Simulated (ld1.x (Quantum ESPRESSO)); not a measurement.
**An ultrasoft potential for Ti, from input to tests**

Aim: build the potential from the settings below, then test how well it stands in for the atom: other configurations, scattering, ghost states and the plane-wave cutoff that it needs.

The numbers are computed with ld1.x (Quantum ESPRESSO) 7.5 (PBE, scalar-relativistic, spin-unpolarised reference atom).

## Step 1: The design

Typed settings, in words:

* element: titanium (Ti, Z = 22)
* type: ultrasoft
* frozen core: [Ne] 3s2
* valence charge: 10
* reference configuration: 3p6 3d2 4s1 4p1
* partial waves: 4s (bound): rcut 2.30, rcutus 3.00 bohr; 4s channel at 0.1 Ry: rcut 2.30, rcutus 3.00 bohr; 3p (bound): rcut 1.85, rcutus 2.30 bohr; 4p (bound): rcut 1.85, rcutus 2.30 bohr; 3d (bound): rcut 1.50, rcutus 1.90 bohr; 3d channel at 4.8 Ry: rcut 1.50, rcutus 1.90 bohr
* local potential: all-electron potential smoothed inside 1.70 bohr (lloc = -1)
* core correction: not asked for
* augmentation charge: PSQ, inside the norm-conserving radii

An earlier all-electron run gives the scale for the radii.

All-electron outer shells of the reference configuration (PBE, scalar-relativistic, ld1.x):

```csv
shell,level (eV),outermost node (bohr),outermost maximum (bohr)
2p,-445.56,–,0.22
3s,-63.97,0.40,0.87
3p,-40.20,0.37,0.90
3d,-5.49,–,0.98
4s,-5.22,1.24,2.88
4p,-2.07,1.38,3.75
```

## Step 2: Generating the potential

Contents of Ti.in:

```
 &input
   title='Ti', zed=22., rel=1, dft='PBE', iswitch=3,
   config='[Ar] 3d2 4s1 4p1',
   nld=3, rlderiv=3.25, eminld=-5.0, emaxld=5.0, deld=0.02
 /
 &inputp
   pseudotype=3, tm=.true., lloc=-1, rcloc=1.70,
   nlcc=.false.,
   which_augfun='PSQ', rmatch_augfun_nc=.true.,
   file_pseudopw='Ti.UPF', file_wfcaegen='ae.wfc', file_wfcncgen='nc.wfc', file_beta='beta', file_chi='chi', file_wfcusgen='us.wfc'
 /
6
4S  1  0   1.00   0.00  2.30  3.00  0.0
4S  1  0   0.00   0.10  2.30  3.00  0.0
3P  2  1   6.00   0.00  1.85  2.30  0.0
4P  3  1   1.00   0.00  1.85  2.30  0.0
3D  3  2   2.00   0.00  1.50  1.90  0.0
3D  3  2   0.00   4.80  1.50  1.90  0.0
 &test
   configts(1)='3p6 3d2 4s1 4p1'
 /
```

Launch:

```
$ ld1.x < Ti.in > Ti.out
```

The output, Ti.out (without the banner and most projector matrices):

```text
     Program LD1 v.7.5
     --------------------------- All-electron run ----------------------------

     Ti
     scalar relativistic calculation

     atomic number is 22.00
     dft =PBE   lsd =0 sic =0 latt =0  beta=0.20 tr2=1.0E-14
     Exchange-correlation= PBE
                           (   1   4   3   4   0   0   0)
     mesh =1177 r(mesh) = 100.37945 a.u. xmin = -7.00 dx = 0.01250
     1 Ry =  13.60569312 eV, c = 137.03599908

     n l     nl                  e(Ry)          e(Ha)          e(eV)
     1 0     1S 1( 2.00)      -357.9562      -178.9781     -4870.2418
     2 0     2S 1( 2.00)       -39.5596       -19.7798      -538.2358
     2 1     2P 1( 6.00)       -32.7482       -16.3741      -445.5613
     3 0     3S 1( 2.00)        -4.7018        -2.3509       -63.9714
     3 1     3P 1( 6.00)        -2.9545        -1.4772       -40.1975
     3 2     3D 1( 2.00)        -0.4032        -0.2016        -5.4857
     4 0     4S 1( 1.00)        -0.3839        -0.1920        -5.2238
     4 1     4P 1( 1.00)        -0.1525        -0.0762        -2.0746

     final scf error:  4.1E-15 reached in  24 iterations

     Etot =   -1706.905068 Ry,    -853.452534 Ha,  -23223.626541 eV

     Ekin =    1721.276835 Ry,     860.638417 Ha,   23419.164393 eV
     Encl =   -4056.051705 Ry,   -2028.025852 Ha,  -55185.394786 eV
     Eh   =     711.634521 Ry,     355.817260 Ha,    9682.280906 eV
     Exc  =     -83.764718 Ry,     -41.882359 Ha,   -1139.677053 eV

     normalization and overlap integrals

     s(1S/1S) =  1.000000  <r> =   0.0696  <r2> =    0.0065  r(max) =   0.0455
     s(2S/2S) =  1.000000  <r> =   0.3249  <r2> =    0.1249  r(max) =   0.2682
     s(2P/2P) =  1.000000  <r> =   0.2899  <r2> =    0.1037  r(max) =   0.2196
     s(3S/3S) =  1.000000  <r> =   1.0070  <r2> =    1.1698  r(max) =   0.8685
     s(3P/3P) =  1.000000  <r> =   1.0855  <r2> =    1.3886  r(max) =   0.9016
     s(3D/3D) =  1.000000  <r> =   1.5717  <r2> =    3.3268  r(max) =   0.9841
     s(4S/4S) =  1.000000  <r> =   3.4420  <r2> =   13.6361  r(max) =   2.8834
     s(4P/4P) =  1.000000  <r> =   4.6390  <r2> =   25.2035  r(max) =   3.7489

     ------------------------ End of All-electron run ------------------------

     --------------------- Generating US pseudopotential ---------------------

      Generating local potential from pseudized AE potential:
      Matching radius rcloc =   1.7000

      Local pseudo, rcloc= 1.706 Estimated cut-off energy=     8.45 Ry
      Wfc-us  4S rcutus= 3.031  Estimated cut-off energy=     4.92 Ry
      Wfc-us  4S rcutus= 3.031  Estimated cut-off energy=     5.84 Ry
      Wfc-us  3P rcutus= 2.302  Estimated cut-off energy=    16.54 Ry
      Wfc-us  4P rcutus= 2.302  Estimated cut-off energy=    31.41 Ry
      Wfc-us  3D rcutus= 1.885  Estimated cut-off energy=    32.41 Ry
      Wfc-us  3D rcutus= 1.885  Estimated cut-off energy=    31.64 Ry

     Q pseudized with Bessel functions
     Expected ecutrho=     183.9492 due to l1=  2   l2=  2

     ------------------- End of pseudopotential generation -------------------

     [... the all-electron block is printed once more ...]


     Computing logarithmic derivative in   3.24699
     Computing logarithmic derivative in   3.24699
     Computing the partial wave expansion
     R is outside the sphere for l=    0 j= 0.00
     R is outside the sphere for l=    0 j= 0.00
     R is outside the sphere for l=    1 j= 0.00
     R is outside the sphere for l=    1 j= 0.00
     R is outside the sphere for l=    2 j= 0.00
     R is outside the sphere for l=    2 j= 0.00

     ---------------------- Testing the pseudopotential ----------------------

     Ti
     scalar relativistic calculation

     atomic number is 22.00   valence charge is 10.00
     dft =PBE   lsd =0 sic =0 latt =0  beta=0.20 tr2=1.0E-14
     mesh =1177 r(mesh) = 100.37945 xmin = -7.00 dx = 0.01250

     n l     nl             e AE (Ry)        e PS (Ry)    De AE-PS (Ry)
     2 1     3P   1( 6.00)       -2.95446       -2.95446       -0.00001
     3 2     3D   1( 2.00)       -0.40319       -0.40319       -0.00001
     1 0     4S   1( 1.00)       -0.38394       -0.38394       -0.00000
     3 1     4P   1( 1.00)       -0.15248       -0.15248       -0.00000

     eps = 5.5E-17  iter =  6

     Etot =   -1706.905068 Ry,    -853.452534 Ha,  -23223.626541 eV
     Etotps =   -75.943226 Ry,     -37.971613 Ha,   -1033.260226 eV

     Ekin =      15.072046 Ry,       7.536023 Ha,     205.065634 eV
     Encl =    -156.605493 Ry,     -78.302747 Ha,   -2130.726283 eV
     Ehrt =      59.961702 Ry,      29.980851 Ha,     815.820516 eV
     Ecxc =     -10.345389 Ry,      -5.172694 Ha,    -140.756186 eV
     Epseu=      15.973908 Ry,       7.986954 Ha,     217.336094 eV

     ---------------------- End of pseudopotential test ----------------------
```

Wall time 1.1 s (1 thread, shared host). (Generation and the later configuration tests together.)

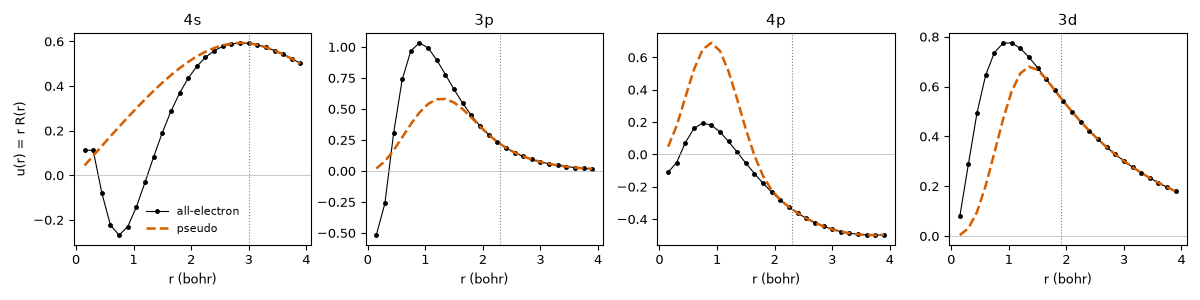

All-electron and pseudo partial waves (4s, 3p, 4p, 3d), with the matching radii dotted. The curves join 26 sampled radii, too few to resolve the innermost nodes.

## Step 3: Configuration tests

Contents of Ti.test.in:

```
 &input
   title='Ti', zed=22., rel=1, dft='PBE', iswitch=2,
   config='[Ar] 3d2 4s1 4p1'
 /
 &test
   file_pseudo='Ti.UPF', nconf=8,
   configts(1)='3p6 3d2 4s1 4p1',
   configts(2)='3p6 3d2 4s2 4p0',
   configts(3)='3p6 3d2 4s1 4p0',
   configts(4)='3p6 3d2 4s0 4p0',
   configts(5)='3p6 3d2 4s0 4p1',
   configts(6)='3p6 3d3 4s1 4p0',
   configts(7)='3p6 3d3 4s0 4p0',
   configts(8)='3p6 3d1 4s0 4p0'
 /
```

Launch:

```
$ ld1.x < Ti.test.in > Ti.test.out
```

Ti.test.out, the pseudopotential blocks, each with the warnings that came before it:

```text
     ---------------------- Testing the pseudopotential ----------------------

     Ti
     scalar relativistic calculation

     atomic number is 22.00   valence charge is 10.00
     dft =PBE   lsd =0 sic =0 latt =0  beta=0.20 tr2=1.0E-14
     mesh =1177 r(mesh) = 100.37945 xmin = -7.00 dx = 0.01250

     n l     nl             e AE (Ry)        e PS (Ry)    De AE-PS (Ry)
     2 1     3P   1( 6.00)       -2.95446       -2.95446       -0.00001
     3 2     3D   1( 2.00)       -0.40319       -0.40319       -0.00001
     1 0     4S   1( 1.00)       -0.38394       -0.38394       -0.00000
     3 1     4P   1( 1.00)       -0.15248       -0.15248       -0.00000

     eps = 5.5E-17  iter =  6

     Etot =   -1706.905068 Ry,    -853.452534 Ha,  -23223.626540 eV
     Etotps =   -75.943226 Ry,     -37.971613 Ha,   -1033.260226 eV

     Ekin =      15.072046 Ry,       7.536023 Ha,     205.065634 eV
     Encl =    -156.605493 Ry,     -78.302747 Ha,   -2130.726283 eV
     Ehrt =      59.961702 Ry,      29.980851 Ha,     815.820516 eV
     Ecxc =     -10.345389 Ry,      -5.172694 Ha,    -140.756186 eV
     Epseu=      15.973908 Ry,       7.986954 Ha,     217.336094 eV

     ---------------------- End of pseudopotential test ----------------------

     BEWARE! Errors in PS-KS equations
     Warning: n=1, l=0 expected 0 nodes, found 1
     Warning: n=2, l=1 expected 0 nodes, found 2
     Warning: n=3, l=1 expected 1 nodes, found 3
     ---------------------- Testing the pseudopotential ----------------------

     Ti
     [...]
     n l     nl             e AE (Ry)        e PS (Ry)    De AE-PS (Ry)
     2 1     3P   1( 6.00)       -2.85621       -2.85621        0.00000
     3 2     3D   1( 2.00)       -0.31302       -0.29667       -0.01635  !
     1 0     4S   1( 2.00)       -0.32830       -0.32783       -0.00047
     3 1     4P   1( 0.00)       -0.10777       -0.10777        0.00000

     eps = 2.2E-21  iter =  4

     Etot =   -1707.131133 Ry,    -853.565567 Ha,  -23226.702321 eV
     Etotps =   -18.386272 Ry,      -9.193136 Ha,    -250.157977 eV
     dEtot_ae =      -0.226066 Ry
     dEtot_ps =      57.556954 Ry,   Delta E=     -57.783019 Ry

     [...]
     ---------------------- End of pseudopotential test ----------------------

     BEWARE! Errors in PS-KS equations
     ---------------------- Testing the pseudopotential ----------------------

     Ti
     [...]
     n l     nl             e AE (Ry)        e PS (Ry)    De AE-PS (Ry)
     2 1     3P   1( 6.00)       -3.39209       -3.39209        0.00000
     3 2     3D   1( 2.00)       -0.83550       -0.80102       -0.03449  !
     1 0     4S   1( 1.00)       -0.76075       -0.75598       -0.00478
     3 1     4P   1( 0.00)       -0.48549       -0.48549        0.00000

     eps = 2.7E-19  iter =  4

     Etot =   -1706.591160 Ry,    -853.295580 Ha,  -23219.355616 eV
     Etotps =   -22.710543 Ry,     -11.355272 Ha,    -308.992684 eV
     dEtot_ae =       0.313907 Ry
     dEtot_ps =      53.232682 Ry,   Delta E=     -52.918775 Ry

     [...]
     ---------------------- End of pseudopotential test ----------------------

     BEWARE! Errors in PS-KS equations
     ---------------------- Testing the pseudopotential ----------------------

     Ti
     [...]
     n l     nl             e AE (Ry)        e PS (Ry)    De AE-PS (Ry)
     2 1     3P   1( 6.00)       -4.02515       -4.02515        0.00000
     3 2     3D   1( 2.00)       -1.44648       -1.39328       -0.05320  !
     1 0     4S   1( 0.00)       -1.24186       -1.24186        0.00000
     3 1     4P   1( 0.00)       -0.91224       -0.91224        0.00000

     eps = 6.1E-19  iter =  4

     Etot =   -1705.593615 Ry,    -852.796807 Ha,  -23205.783315 eV
     Etotps =   -26.937472 Ry,     -13.468736 Ha,    -366.502971 eV
     dEtot_ae =       1.311453 Ry
     dEtot_ps =      49.005754 Ry,   Delta E=     -47.694301 Ry

     [...]
     ---------------------- End of pseudopotential test ----------------------
```

7 tests gave no usable energy difference (3p6 3d2 4s2 4p0; 3p6 3d2 4s1 4p0; 3p6 3d2 4s0 4p0; 3p6 3d2 4s0 4p1; others); the test run stopped with "negative rho".

## Step 4: Does it scatter like the atom?

Taken from the files of the generation run. The phase is arctan(r·u′/u) with u = r·R, unwrapped, with energies in Ry. A pole is an energy at which the radial function vanishes at the test radius. The pseudo phase is shifted by a multiple of π to meet the all-electron one at the reference energy. Levels narrower than the energy grid can be missing from the poles. Left out: p, where the overlap operator is not positive , so their phases aren't trusted. The last column is the largest difference on the grid between −1 and +1 Ry.

| channel | radius (bohr) | reference (Ry) | poles AE | poles PS | window around the reference with phases within 0.05 rad (Ry) | largest difference near zero (rad) |
| --- | --- | --- | --- | --- | --- | --- |
| s | 3.25 | -0.38 | -4.70, 0.76 | -2.13, 0.76 | -2.1 to 2.7 | 0.000 |
| d | 3.25 | -0.40 | -0.29, 2.68 | -0.29, 2.70 | below 0.8 | 0.075 |

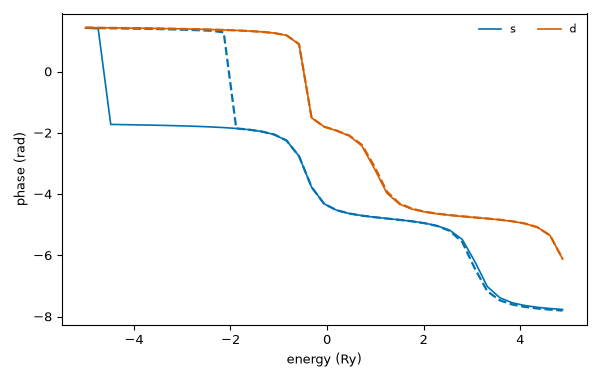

All-electron (solid) and pseudo (dashed) phases against energy.

## Step 5: Plane-wave convergence, by spherical Bessel functions

This step uses the generator's waves and projectors in a separate script. Basis: spherical Bessel functions vanishing at 20 bohr, q² up to the cutoff; potential fixed at the reference.

No cutoffs are read. The overlap operator is not positive in p (lowest eigenvalue -1.727), so the test is not defined there. Ghost test: ghost state, bound below the all-electron valence or empty levels of the same l: s at -28.9 eV (p not tested).

## Step 6: Summary of results

| quantity | value |
| --- | --- |
| cutoffs | not determined |
| bound ghosts | s at -28.91 eV |
| configuration tests | no usable energy difference |
| largest phase difference near zero energy, channels read | 0.075 rad |
| lowest eigenvalue of the overlap (Bessel basis) | -1.727 (p) |
| density cutoff estimated by the generator | 184 Ry |

In words: A bound ghost (s) makes it unfit for use: electrons can fall into a state that the atom doesn't have. The overlap operator is not positive definite in p, so a plane-wave run would break down once the basis is large enough. The test run broke off, so later configurations gave nothing; no test gave an energy difference. No cutoffs are read. Near zero energy the largest phase difference among the channels read is 0.08 rad, in the d channel. These are tests on the free atom; a crystal test is still owed.
